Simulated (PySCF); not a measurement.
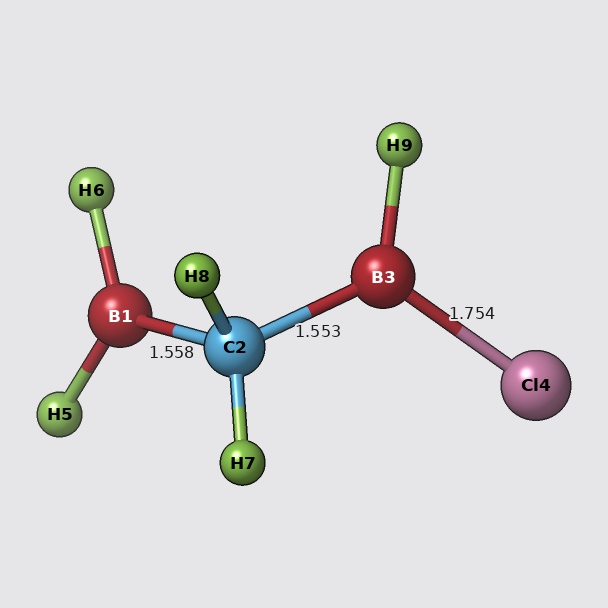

Bond lengths are marked in Å; every bond is drawn as one stick. The geometry was computed by an optimisation with PBE0-D3(BJ)/def2-SVP. No frequency run is at hand to confirm it as a minimum.

> Which of the marked bonds are single, double, triple or aromatic?

B1–C2 single; C2–B3 single; B3–Cl4 single.

> Give the structure as SMILES.

BCBCl

Cost: the PBE0-D3(BJ)/def2-SVP geometry optimisation behind this (9 atoms in its input) needed 24 s of wall time on one thread (processor not recorded).
